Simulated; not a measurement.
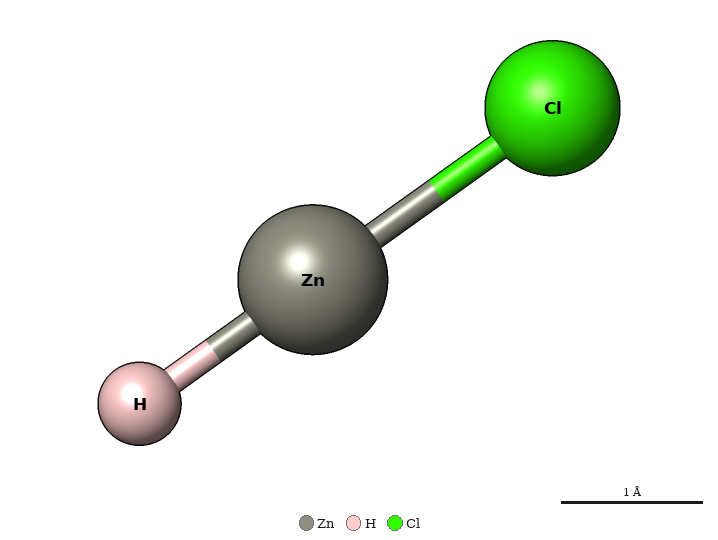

A ball-and-stick model of a molecule.

Computed geometry: PBE0-D4/def2-TZVP optimisation.

Which formula does it have?

Answer. ClHZn, 3 atoms: 1 chlorine, 1 hydrogen and 1 zinc.

Count the bonded pairs by element.

Answer. 1 Zn–H, 1 Cl–Zn. Sticks follow a distance rule.

What is the point group of this geometry?

Answer. C∞v.

The PBE0-D4/def2-TZVP relaxation behind this (3 atoms in its input) needed 5.5 s on 4 threads of Arm Neoverse V2. The host was shared, so the time is rough. The program was a development build.
